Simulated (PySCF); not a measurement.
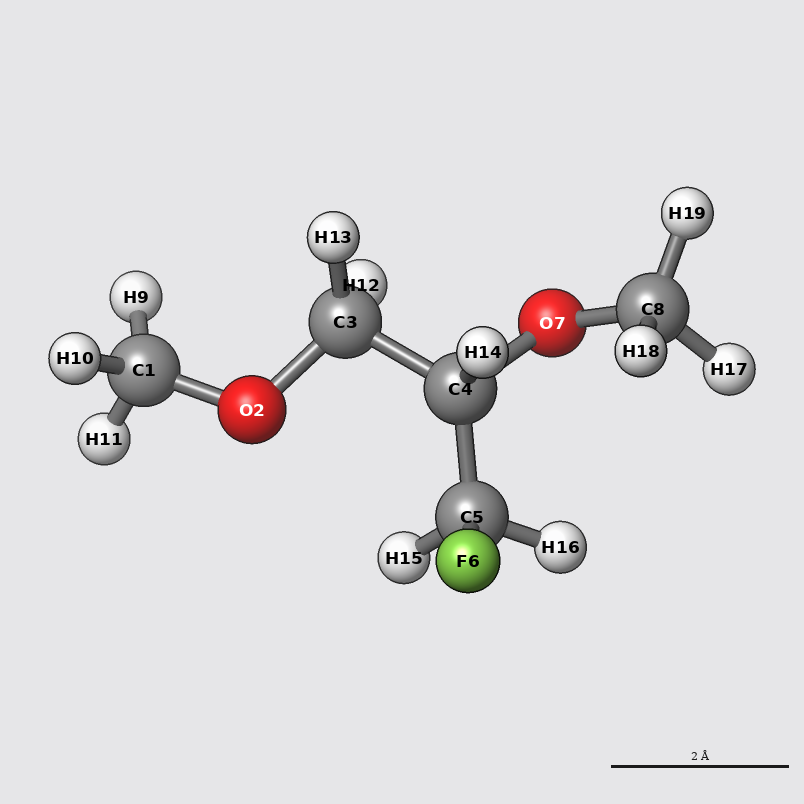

Geometry: a frame of a GFN2-xTB molecular-dynamics simulation, not a minimum.

**How are the neighbours of atom 4 arranged?**

C4 has 4 neighbours (C3 at 1.56, C5 at 1.46, O7 at 1.55, H14 at 1.15 Å); the arrangement is tetrahedral.

**How are the neighbours of atom 5 arranged?**

C5 has 4 neighbours (C4 at 1.46, F6 at 1.42, H15 at 1.11, H16 at 1.10 Å); the arrangement is tetrahedral.

**Describe the coordination of atom 1.**

C1 has 4 neighbours (O2 at 1.33, H9 at 1.10, H10 at 1.12, H11 at 1.04 Å); the arrangement is tetrahedral.

**Describe the coordination of atom 3.**

C3 has 4 neighbours (O2 at 1.45, C4 at 1.56, H12 at 0.99, H13 at 1.19 Å); the arrangement is tetrahedral.

**What is the dihedral angle O7–C4–C5–F6?**

134° in size, that is anticlinal.

Cost: the PBE0/pcSseg-1 NMR shielding run behind this (19 atoms in its input) took 83 s of wall time on one thread (processor not recorded).
